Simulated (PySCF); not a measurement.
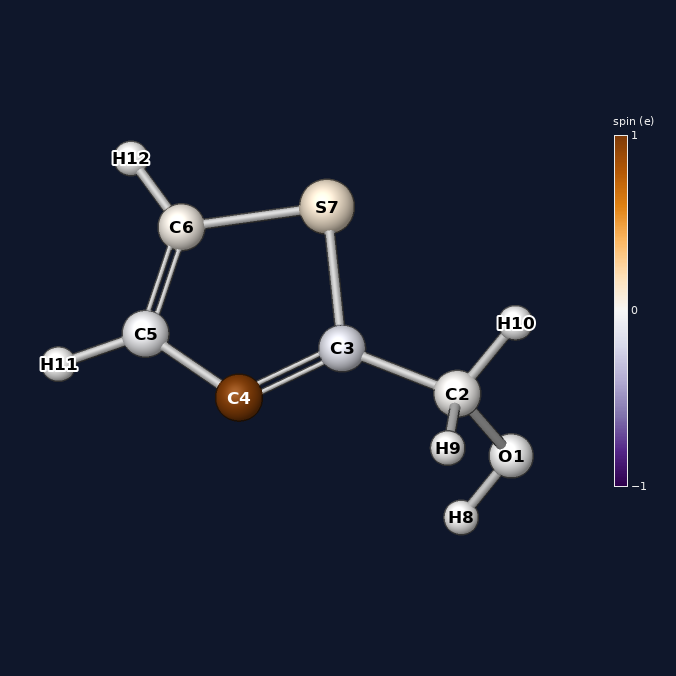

Atoms are coloured by their Mulliken spin populations. The species is neutral and a spin doublet. Computed geometry: GFN2-xTB optimisation. No frequency run is at hand to confirm it as a minimum. Properties computed with UKS B3LYP, pcH-1 on C H O S, non-relativistic (PySCF 2.14.0).

List the Mulliken spin populations.

```
atom  value (e)
  O1       0.00
  C2       0.01
  C3      −0.11
  C4       0.97
  C5      −0.04
  C6       0.05
  S7       0.11
  H8       0.00
  H9       0.00
 H10       0.00
 H11       0.01
 H12       0.01
```

Mulliken values depend strongly on the basis set.

The PySCF run behind this (12 atoms in its input) took 63 s of wall time on one thread of Arm Neoverse V1, with a peak memory of 0.91 GiB. The host was shared with other jobs.
